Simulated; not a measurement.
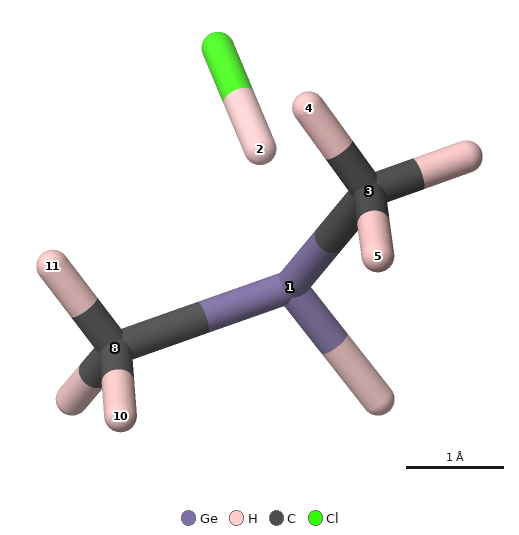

Fig. 1: The input geometry (stick view, seen at a tilt; atoms are numbered from 1 in the order of the input). Sticks mark near contacts. Bond lengths as drawn: Cl–H 1.37 Å, C–Ge 1.97 Å, C–H 1.11 Å and Ge–H 1.56 Å.

**C2H8ClGe: molecular dynamics (part 1 of 4)**

The run: molecular dynamics of C2H8ClGe, multiplicity 2. Method and program: UKS PBE/def2-SVP.

It belongs to a series of runs on one base structure; here: dynamics from the highest image of the converged band. Figures and captions count atoms from 1; the log counts them from 0 in places.

## Log
```
Engine: dft, aarch64-unknown-linux-gnu
Functional definition: PBE
  parameter kappa = 0.804
  parameter beta = 0.06672455060314922
  exchange = pbe_x(kappa = kappa, mu = beta*pi^2/3)
  correlation = pbe_c(beta = beta)
1326 factors; their error is unknown
mean field evaluation 1: about -71202.2386 eV, gradient 5.2e1 eV
mean field evaluation 2: about -71180.3314 eV, gradient 7.7e1 eV
mean field evaluation 4: about -71214.9615 eV, gradient 2.6e0 eV
mean field evaluation 8: about -71215.0024 eV, gradient 4.7e-2 eV
mean field evaluation 16: about -71214.9364 eV, gradient 7.0e-5 eV
mean field -71214.93643455 eV, -2617.1006427522 hartree, gradient 7.0e-5 eV, S^2 0.751261; 0 other end points of the search recorded, 0 dependent functions left out
the calculation of the forces begins
reference -71214.93647315 eV, -2617.1006441706 hartree; 35, 34 occupied and 83, 84 virtual orbitals, 1326 factors
md step     0: t =     0.00 fs  T =   100.0 K  F+E_penalty+E_count = -71214.93643455 eV  E_kin = 0.129260 eV  conserved = -71214.80717455 eV  (29 SCF iters)
these checks for a lower state are left out or cut short: starts, cluster_reference, orbital_swaps, neighbouring_geometries, increment
1326 factors; their error is unknown
mean field -71214.93375684 eV, -2617.1005443479 hartree, gradient 1.3e-5 eV, S^2 0.751262; 0 other end points of the search recorded, 0 dependent functions left out
the calculation of the forces begins
reference -71214.93379542 eV, -2617.1005457659 hartree; 35, 34 occupied and 83, 84 virtual orbitals, 1326 factors
md step     1: t =     0.50 fs  T =    98.0 K  F+E_penalty+E_count = -71214.93375684 eV  E_kin = 0.126631 eV  conserved = -71214.80712604 eV  (32 SCF iters)
[... from here on the SCF iterations and repeated set-up lines of each step are left out, up to the last step ...]
md step     2: t =     1.00 fs  T =    92.5 K  F+E_penalty+E_count = -71214.92663045 eV  E_kin = 0.119611 eV  conserved = -71214.80701961 eV  (32 SCF iters)
md step     3: t =     1.50 fs  T =    85.0 K  F+E_penalty+E_count = -71214.91670498 eV  E_kin = 0.109817 eV  conserved = -71214.80688772 eV  (27 SCF iters)
md step     4: t =     2.00 fs  T =    76.8 K  F+E_penalty+E_count = -71214.90604881 eV  E_kin = 0.099285 eV  conserved = -71214.80676429 eV  (27 SCF iters)
md step     5: t =     2.50 fs  T =    69.6 K  F+E_penalty+E_count = -71214.89660938 eV  E_kin = 0.089932 eV  conserved = -71214.80667709 eV  (27 SCF iters)
md step     6: t =     3.00 fs  T =    64.3 K  F+E_penalty+E_count = -71214.88976707 eV  E_kin = 0.083124 eV  conserved = -71214.80664318 eV  (26 SCF iters)
md step     7: t =     3.50 fs  T =    61.4 K  F+E_penalty+E_count = -71214.88606081 eV  E_kin = 0.079394 eV  conserved = -71214.80666661 eV  (25 SCF iters)
md step     8: t =     4.00 fs  T =    60.6 K  F+E_penalty+E_count = -71214.88512267 eV  E_kin = 0.078384 eV  conserved = -71214.80673835 eV  (26 SCF iters)
md step     9: t =     4.50 fs  T =    61.1 K  F+E_penalty+E_count = -71214.88582596 eV  E_kin = 0.078988 eV  conserved = -71214.80683820 eV  (27 SCF iters)
md step    10: t =     5.00 fs  T =    61.6 K  F+E_penalty+E_count = -71214.88661865 eV  E_kin = 0.079683 eV  conserved = -71214.80693595 eV  (27 SCF iters)
md step    11: t =     5.50 fs  T =    61.1 K  F+E_penalty+E_count = -71214.88599343 eV  E_kin = 0.078993 eV  conserved = -71214.80700031 eV  (27 SCF iters)
md step    12: t =     6.00 fs  T =    58.8 K  F+E_penalty+E_count = -71214.88298710 eV  E_kin = 0.075982 eV  conserved = -71214.80700533 eV  (27 SCF iters)
md step    13: t =     6.50 fs  T =    54.6 K  F+E_penalty+E_count = -71214.87757764 eV  E_kin = 0.070636 eV  conserved = -71214.80694156 eV  (27 SCF iters)
md step    14: t =     7.00 fs  T =    49.5 K  F+E_penalty+E_count = -71214.87081302 eV  E_kin = 0.063988 eV  conserved = -71214.80682481 eV  (27 SCF iters)
md step    15: t =     7.50 fs  T =    44.8 K  F+E_penalty+E_count = -71214.86454819 eV  E_kin = 0.057852 eV  conserved = -71214.80669593 eV  (27 SCF iters)
md step    16: t =     8.00 fs  T =    41.9 K  F+E_penalty+E_count = -71214.86080291 eV  E_kin = 0.054195 eV  conserved = -71214.80660759 eV  (26 SCF iters)
md step    17: t =     8.50 fs  T =    42.0 K  F+E_penalty+E_count = -71214.86095097 eV  E_kin = 0.054351 eV  conserved = -71214.80660018 eV  (25 SCF iters)
md step    18: t =     9.00 fs  T =    45.2 K  F+E_penalty+E_count = -71214.86510191 eV  E_kin = 0.058421 eV  conserved = -71214.80668113 eV  (26 SCF iters)
md step    19: t =     9.50 fs  T =    50.4 K  F+E_penalty+E_count = -71214.87199049 eV  E_kin = 0.065171 eV  conserved = -71214.80681975 eV  (26 SCF iters)
md step    20: t =    10.00 fs  T =    56.1 K  F+E_penalty+E_count = -71214.87944480 eV  E_kin = 0.072482 eV  conserved = -71214.80696301 eV  (26 SCF iters)
md step    21: t =    10.50 fs  T =    60.5 K  F+E_penalty+E_count = -71214.88519932 eV  E_kin = 0.078138 eV  conserved = -71214.80706083 eV  (30 SCF iters)
md step    22: t =    11.00 fs  T =    62.3 K  F+E_penalty+E_count = -71214.88767261 eV  E_kin = 0.080587 eV  conserved = -71214.80708610 eV  (27 SCF iters)
md step    23: t =    11.50 fs  T =    61.4 K  F+E_penalty+E_count = -71214.88640488 eV  E_kin = 0.079365 eV  conserved = -71214.80703975 eV  (26 SCF iters)
md step    24: t =    12.00 fs  T =    58.1 K  F+E_penalty+E_count = -71214.88206092 eV  E_kin = 0.075116 eV  conserved = -71214.80694470 eV  (26 SCF iters)
md step    25: t =    12.50 fs  T =    53.6 K  F+E_penalty+E_count = -71214.87608848 eV  E_kin = 0.069255 eV  conserved = -71214.80683349 eV  (26 SCF iters)
md step    26: t =    13.00 fs  T =    49.1 K  F+E_penalty+E_count = -71214.87021326 eV  E_kin = 0.063476 eV  conserved = -71214.80673735 eV  (26 SCF iters)
md step    27: t =    13.50 fs  T =    45.8 K  F+E_penalty+E_count = -71214.86594326 eV  E_kin = 0.059264 eV  conserved = -71214.80667899 eV  (26 SCF iters)
md step    28: t =    14.00 fs  T =    44.5 K  F+E_penalty+E_count = -71214.86420142 eV  E_kin = 0.057532 eV  conserved = -71214.80666939 eV  (25 SCF iters)
md step    29: t =    14.50 fs  T =    45.2 K  F+E_penalty+E_count = -71214.86514317 eV  E_kin = 0.058436 eV  conserved = -71214.80670765 eV  (26 SCF iters)
md step    30: t =    15.00 fs  T =    47.5 K  F+E_penalty+E_count = -71214.86816737 eV  E_kin = 0.061385 eV  conserved = -71214.80678232 eV  (26 SCF iters)
md step    31: t =    15.50 fs  T =    50.5 K  F+E_penalty+E_count = -71214.87209958 eV  E_kin = 0.065226 eV  conserved = -71214.80687372 eV  (26 SCF iters)
md step    32: t =    16.00 fs  T =    53.0 K  F+E_penalty+E_count = -71214.87550953 eV  E_kin = 0.068553 eV  conserved = -71214.80695702 eV  (26 SCF iters)
md step    33: t =    16.50 fs  T =    54.2 K  F+E_penalty+E_count = -71214.87711013 eV  E_kin = 0.070104 eV  conserved = -71214.80700648 eV  (27 SCF iters)
md step    34: t =    17.00 fs  T =    53.5 K  F+E_penalty+E_count = -71214.87616425 eV  E_kin = 0.069163 eV  conserved = -71214.80700152 eV  (27 SCF iters)
md step    35: t =    17.50 fs  T =    51.0 K  F+E_penalty+E_count = -71214.87279801 eV  E_kin = 0.065862 eV  conserved = -71214.80693556 eV  (27 SCF iters)
md step    36: t =    18.00 fs  T =    47.4 K  F+E_penalty+E_count = -71214.86809369 eV  E_kin = 0.061272 eV  conserved = -71214.80682165 eV  (27 SCF iters)
md step    37: t =    18.50 fs  T =    44.2 K  F+E_penalty+E_count = -71214.86386560 eV  E_kin = 0.057171 eV  conserved = -71214.80669452 eV  (26 SCF iters)
md step    38: t =    19.00 fs  T =    42.9 K  F+E_penalty+E_count = -71214.86210975 eV  E_kin = 0.055509 eV  conserved = -71214.80660074 eV  (26 SCF iters)
md step    39: t =    19.50 fs  T =    44.6 K  F+E_penalty+E_count = -71214.86428410 eV  E_kin = 0.057705 eV  conserved = -71214.80657960 eV  (26 SCF iters)
md step    40: t =    20.00 fs  T =    49.6 K  F+E_penalty+E_count = -71214.87071132 eV  E_kin = 0.064068 eV  conserved = -71214.80664320 eV  (26 SCF iters)
md step    41: t =    20.50 fs  T =    57.0 K  F+E_penalty+E_count = -71214.88039743 eV  E_kin = 0.073628 eV  conserved = -71214.80676932 eV  (26 SCF iters)
md step    42: t =    21.00 fs  T =    65.3 K  F+E_penalty+E_count = -71214.89137281 eV  E_kin = 0.084461 eV  conserved = -71214.80691191 eV  (26 SCF iters)
md step    43: t =    21.50 fs  T =    73.0 K  F+E_penalty+E_count = -71214.90139652 eV  E_kin = 0.094373 eV  conserved = -71214.80702320 eV  (26 SCF iters)
md step    44: t =    22.00 fs  T =    78.6 K  F+E_penalty+E_count = -71214.90869516 eV  E_kin = 0.101622 eV  conserved = -71214.80707329 eV  (30 SCF iters)
md step    45: t =    22.50 fs  T =    81.5 K  F+E_penalty+E_count = -71214.91243686 eV  E_kin = 0.105379 eV  conserved = -71214.80705796 eV  (32 SCF iters)
md step    46: t =    23.00 fs  T =    81.9 K  F+E_penalty+E_count = -71214.91281304 eV  E_kin = 0.105819 eV  conserved = -71214.80699434 eV  (32 SCF iters)
md step    47: t =    23.50 fs  T =    80.4 K  F+E_penalty+E_count = -71214.91078607 eV  E_kin = 0.103876 eV  conserved = -71214.80690998 eV  (27 SCF iters)
md step    48: t =    24.00 fs  T =    78.0 K  F+E_penalty+E_count = -71214.90766299 eV  E_kin = 0.100831 eV  conserved = -71214.80683209 eV  (26 SCF iters)
md step    49: t =    24.50 fs  T =    75.7 K  F+E_penalty+E_count = -71214.90466290 eV  E_kin = 0.097881 eV  conserved = -71214.80678149 eV  (26 SCF iters)
md step    50: t =    25.00 fs  T =    74.1 K  F+E_penalty+E_count = -71214.90258893 eV  E_kin = 0.095821 eV  conserved = -71214.80676807 eV  (27 SCF iters)
md step    51: t =    25.50 fs  T =    73.4 K  F+E_penalty+E_count = -71214.90166152 eV  E_kin = 0.094870 eV  conserved = -71214.80679187 eV  (26 SCF iters)
md step    52: t =    26.00 fs  T =    73.2 K  F+E_penalty+E_count = -71214.90151279 eV  E_kin = 0.094668 eV  conserved = -71214.80684433 eV  (26 SCF iters)
md step    53: t =    26.50 fs  T =    73.0 K  F+E_penalty+E_count = -71214.90132308 eV  E_kin = 0.094413 eV  conserved = -71214.80691021 eV  (27 SCF iters)
md step    54: t =    27.00 fs  T =    72.0 K  F+E_penalty+E_count = -71214.90006936 eV  E_kin = 0.093100 eV  conserved = -71214.80696946 eV  (27 SCF iters)
md step    55: t =    27.50 fs  T =    69.5 K  F+E_penalty+E_count = -71214.89684854 eV  E_kin = 0.089848 eV  conserved = -71214.80700044 eV  (27 SCF iters)
md step    56: t =    28.00 fs  T =    65.2 K  F+E_penalty+E_count = -71214.89121849 eV  E_kin = 0.084233 eV  conserved = -71214.80698556 eV  (27 SCF iters)
md step    57: t =    28.50 fs  T =    59.2 K  F+E_penalty+E_count = -71214.88346706 eV  E_kin = 0.076548 eV  conserved = -71214.80691862 eV  (27 SCF iters)
md step    58: t =    29.00 fs  T =    52.5 K  F+E_penalty+E_count = -71214.87469341 eV  E_kin = 0.067882 eV  conserved = -71214.80681187 eV  (27 SCF iters)
md step    59: t =    29.50 fs  T =    46.3 K  F+E_penalty+E_count = -71214.86660034 eV  E_kin = 0.059903 eV  conserved = -71214.80669725 eV  (26 SCF iters)
md step    60: t =    30.00 fs  T =    42.1 K  F+E_penalty+E_count = -71214.86098965 eV  E_kin = 0.054373 eV  conserved = -71214.80661706 eV  (26 SCF iters)
md step    61: t =    30.50 fs  T =    40.6 K  F+E_penalty+E_count = -71214.85911046 eV  E_kin = 0.052505 eV  conserved = -71214.80660519 eV  (26 SCF iters)
md step    62: t =    31.00 fs  T =    42.1 K  F+E_penalty+E_count = -71214.86114536 eV  E_kin = 0.054477 eV  conserved = -71214.80666872 eV  (26 SCF iters)
md step    63: t =    31.50 fs  T =    45.9 K  F+E_penalty+E_count = -71214.86610686 eV  E_kin = 0.059325 eV  conserved = -71214.80678230 eV  (26 SCF iters)
md step    64: t =    32.00 fs  T =    50.5 K  F+E_penalty+E_count = -71214.87222251 eV  E_kin = 0.065321 eV  conserved = -71214.80690135 eV  (27 SCF iters)
md step    65: t =    32.50 fs  T =    54.6 K  F+E_penalty+E_count = -71214.87761849 eV  E_kin = 0.070635 eV  conserved = -71214.80698365 eV  (25 SCF iters)
md step    66: t =    33.00 fs  T =    57.2 K  F+E_penalty+E_count = -71214.88097062 eV  E_kin = 0.073963 eV  conserved = -71214.80700759 eV  (27 SCF iters)
md step    67: t =    33.50 fs  T =    57.9 K  F+E_penalty+E_count = -71214.88184921 eV  E_kin = 0.074873 eV  conserved = -71214.80697663 eV  (31 SCF iters)
md step    68: t =    34.00 fs  T =    57.1 K  F+E_penalty+E_count = -71214.88068248 eV  E_kin = 0.073770 eV  conserved = -71214.80691279 eV  (27 SCF iters)
md step    69: t =    34.50 fs  T =    55.4 K  F+E_penalty+E_count = -71214.87843852 eV  E_kin = 0.071597 eV  conserved = -71214.80684145 eV  (26 SCF iters)
md step    70: t =    35.00 fs  T =    53.7 K  F+E_penalty+E_count = -71214.87621903 eV  E_kin = 0.069434 eV  conserved = -71214.80678507 eV  (26 SCF iters)
md step    71: t =    35.50 fs  T =    52.7 K  F+E_penalty+E_count = -71214.87490737 eV  E_kin = 0.068151 eV  conserved = -71214.80675659 eV  (26 SCF iters)
md step    72: t =    36.00 fs  T =    52.8 K  F+E_penalty+E_count = -71214.87495676 eV  E_kin = 0.068197 eV  conserved = -71214.80675960 eV  (26 SCF iters)
md step    73: t =    36.50 fs  T =    53.8 K  F+E_penalty+E_count = -71214.87632478 eV  E_kin = 0.069534 eV  conserved = -71214.80679062 eV  (26 SCF iters)
md step    74: t =    37.00 fs  T =    55.5 K  F+E_penalty+E_count = -71214.87852582 eV  E_kin = 0.071685 eV  conserved = -71214.80684102 eV  (24 SCF iters)
md step    75: t =    37.50 fs  T =    57.1 K  F+E_penalty+E_count = -71214.88076954 eV  E_kin = 0.073871 eV  conserved = -71214.80689842 eV  (26 SCF iters)
md step    76: t =    38.00 fs  T =    58.2 K  F+E_penalty+E_count = -71214.88216124 eV  E_kin = 0.075213 eV  conserved = -71214.80694817 eV  (26 SCF iters)
md step    77: t =    38.50 fs  T =    58.0 K  F+E_penalty+E_count = -71214.88194087 eV  E_kin = 0.074966 eV  conserved = -71214.80697465 eV  (27 SCF iters)
md step    78: t =    39.00 fs  T =    56.3 K  F+E_penalty+E_count = -71214.87972711 eV  E_kin = 0.072761 eV  conserved = -71214.80696566 eV  (27 SCF iters)
md step    79: t =    39.50 fs  T =    53.2 K  F+E_penalty+E_count = -71214.87570107 eV  E_kin = 0.068783 eV  conserved = -71214.80691776 eV  (27 SCF iters)
md step    80: t =    40.00 fs  T =    49.4 K  F+E_penalty+E_count = -71214.87064643 eV  E_kin = 0.063805 eV  conserved = -71214.80684142 eV  (27 SCF iters)
md step    81: t =    40.50 fs  T =    45.7 K  F+E_penalty+E_count = -71214.86577611 eV  E_kin = 0.059015 eV  conserved = -71214.80676107 eV  (26 SCF iters)
md step    82: t =    41.00 fs  T =    43.0 K  F+E_penalty+E_count = -71214.86235114 eV  E_kin = 0.055645 eV  conserved = -71214.80670643 eV  (26 SCF iters)
md step    83: t =    41.50 fs  T =    42.2 K  F+E_penalty+E_count = -71214.86121851 eV  E_kin = 0.054518 eV  conserved = -71214.80670013 eV  (26 SCF iters)
md step    84: t =    42.00 fs  T =    43.1 K  F+E_penalty+E_count = -71214.86247478 eV  E_kin = 0.055731 eV  conserved = -71214.80674388 eV  (25 SCF iters)
md step    85: t =    42.50 fs  T =    45.4 K  F+E_penalty+E_count = -71214.86544501 eV  E_kin = 0.058628 eV  conserved = -71214.80681667 eV  (26 SCF iters)
md step    86: t =    43.00 fs  T =    48.1 K  F+E_penalty+E_count = -71214.86900356 eV  E_kin = 0.062118 eV  conserved = -71214.80688588 eV  (26 SCF iters)
md step    87: t =    43.50 fs  T =    50.4 K  F+E_penalty+E_count = -71214.87207196 eV  E_kin = 0.065148 eV  conserved = -71214.80692387 eV  (26 SCF iters)
md step    88: t =    44.00 fs  T =    51.9 K  F+E_penalty+E_count = -71214.87404111 eV  E_kin = 0.067120 eV  conserved = -71214.80692090 eV  (27 SCF iters)
md step    89: t =    44.50 fs  T =    52.6 K  F+E_penalty+E_count = -71214.87493009 eV  E_kin = 0.068044 eV  conserved = -71214.80688584 eV  (26 SCF iters)
md step    90: t =    45.00 fs  T =    52.9 K  F+E_penalty+E_count = -71214.87526017 eV  E_kin = 0.068422 eV  conserved = -71214.80683827 eV  (25 SCF iters)
md step    91: t =    45.50 fs  T =    53.4 K  F+E_penalty+E_count = -71214.87575938 eV  E_kin = 0.068961 eV  conserved = -71214.80679792 eV  (31 SCF iters)
md step    92: t =    46.00 fs  T =    54.4 K  F+E_penalty+E_count = -71214.87705603 eV  E_kin = 0.070278 eV  conserved = -71214.80677758 eV  (26 SCF iters)
md step    93: t =    46.50 fs  T =    56.2 K  F+E_penalty+E_count = -71214.87947331 eV  E_kin = 0.072692 eV  conserved = -71214.80678124 eV  (26 SCF iters)
md step    94: t =    47.00 fs  T =    58.9 K  F+E_penalty+E_count = -71214.88295754 eV  E_kin = 0.076151 eV  conserved = -71214.80680633 eV  (26 SCF iters)
md step    95: t =    47.50 fs  T =    62.1 K  F+E_penalty+E_count = -71214.88711234 eV  E_kin = 0.080266 eV  conserved = -71214.80684682 eV  (27 SCF iters)
md step    96: t =    48.00 fs  T =    65.3 K  F+E_penalty+E_count = -71214.89129249 eV  E_kin = 0.084398 eV  conserved = -71214.80689470 eV  (27 SCF iters)
md step    97: t =    48.50 fs  T =    67.9 K  F+E_penalty+E_count = -71214.89472866 eV  E_kin = 0.087786 eV  conserved = -71214.80694264 eV  (27 SCF iters)
md step    98: t =    49.00 fs  T =    69.4 K  F+E_penalty+E_count = -71214.89666414 eV  E_kin = 0.089684 eV  conserved = -71214.80698059 eV  (27 SCF iters)
md step    99: t =    49.50 fs  T =    69.3 K  F+E_penalty+E_count = -71214.89651335 eV  E_kin = 0.089515 eV  conserved = -71214.80699830 eV  (27 SCF iters)
md step   100: t =    50.00 fs  T =    67.3 K  F+E_penalty+E_count = -71214.89402181 eV  E_kin = 0.087035 eV  conserved = -71214.80698713 eV  (27 SCF iters)
md step   101: t =    50.50 fs  T =    63.8 K  F+E_penalty+E_count = -71214.88939354 eV  E_kin = 0.082449 eV  conserved = -71214.80694495 eV  (27 SCF iters)
md step   102: t =    51.00 fs  T =    59.1 K  F+E_penalty+E_count = -71214.88331996 eV  E_kin = 0.076441 eV  conserved = -71214.80687897 eV  (27 SCF iters)
md step   103: t =    51.50 fs  T =    54.2 K  F+E_penalty+E_count = -71214.87685592 eV  E_kin = 0.070049 eV  conserved = -71214.80680704 eV  (27 SCF iters)
md step   104: t =    52.00 fs  T =    49.8 K  F+E_penalty+E_count = -71214.87113585 eV  E_kin = 0.064383 eV  conserved = -71214.80675253 eV  (26 SCF iters)
md step   105: t =    52.50 fs  T =    46.6 K  F+E_penalty+E_count = -71214.86701677 eV  E_kin = 0.060284 eV  conserved = -71214.80673311 eV  (25 SCF iters)
md step   106: t =    53.00 fs  T =    44.9 K  F+E_penalty+E_count = -71214.86481228 eV  E_kin = 0.058062 eV  conserved = -71214.80675076 eV  (26 SCF iters)
md step   107: t =    53.50 fs  T =    44.5 K  F+E_penalty+E_count = -71214.86426439 eV  E_kin = 0.057474 eV  conserved = -71214.80679007 eV  (26 SCF iters)
md step   108: t =    54.00 fs  T =    44.8 K  F+E_penalty+E_count = -71214.86477478 eV  E_kin = 0.057947 eV  conserved = -71214.80682746 eV  (26 SCF iters)
md step   109: t =    54.50 fs  T =    45.6 K  F+E_penalty+E_count = -71214.86575911 eV  E_kin = 0.058914 eV  conserved = -71214.80684520 eV  (26 SCF iters)
md step   110: t =    55.00 fs  T =    46.5 K  F+E_penalty+E_count = -71214.86691726 eV  E_kin = 0.060077 eV  conserved = -71214.80684037 eV  (26 SCF iters)
md step   111: t =    55.50 fs  T =    47.5 K  F+E_penalty+E_count = -71214.86828522 eV  E_kin = 0.061462 eV  conserved = -71214.80682356 eV  (26 SCF iters)
md step   112: t =    56.00 fs  T =    49.0 K  F+E_penalty+E_count = -71214.87008413 eV  E_kin = 0.063274 eV  conserved = -71214.80680975 eV  (26 SCF iters)
```

Timing: the PBE/def2-SVP dynamics run behind this (12 atoms in its input) took 6.4 min (wall time) on 4 threads of Arm Neoverse V1, with a peak memory of 0.21 GiB. The command was `dft run input.yaml --threads 4 --pin off --max-ram 5120MiB --backend cpu --events-out ev --progress --plain --runs-dir out`. The host was shared, so the time is rough. The program was a development build.
